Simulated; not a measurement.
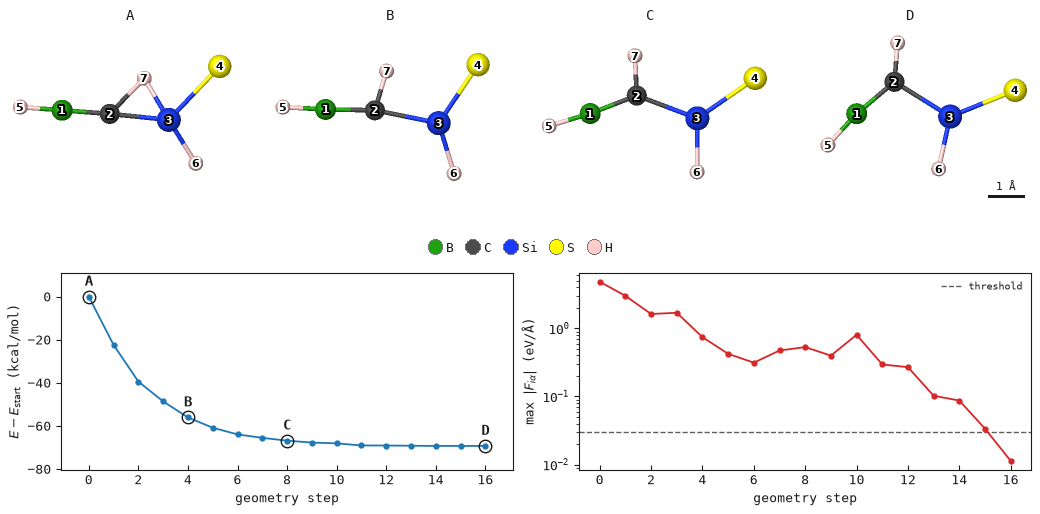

Frames of a relaxation of CH$_{3}$BSSi, marked on the history of the run. The picture is a ball-and-stick view, seen face on.



Method: RKS PBE-D4/def2-SVP. Set-up: force threshold 0.03 eV/Å; at most 250 steps.

### What happens along the run?

The largest move after the best rigid fit is that of H5, 1.33 Å. Largest moves by element: H 1.33 Å, C 0.92 Å, S 0.87 Å, B 0.45 Å, Si 0.10 Å. Some distances before and after: Si3–H7 1.420 → 2.542 Å, C2–H7 1.497 → 1.098 Å, B1–Si3 3.017 → 2.625 Å, C2–Si3 1.671 → 1.844 Å. Bonds break, among them: Si3–H7 (1.42 → 2.54 Å). Bond angles that change, for instance: B1–C2–Si3 178.6° → 107.7°, S4–Si3–H6 106.1° → 124.4°, C2–Si3–H6 127.5° → 109.6°. The energy falls by 69.3 kcal/mol in 16 geometry steps. Largest force component: 4.9 eV/Å at the start, 0.011 eV/Å at the end. From step 0 to 4: H7 moves most (0.64 Å), energy −56.1 kcal/mol. From step 4 to 8: S4 moves most (0.62 Å), energy −10.8 kcal/mol. From step 8 to 16: H5 moves most (0.79 Å), energy −2.45 kcal/mol.

Time and hardware: the run behind this (7 atoms in its input) took 24 s of wall time on 2 threads of Arm Neoverse V1. Launch command: `dft run in.yaml --threads 2 --pin off --events-out ev --progress --plain --max-ram 4352MiB`. The host was shared with other jobs. The program was a development build.
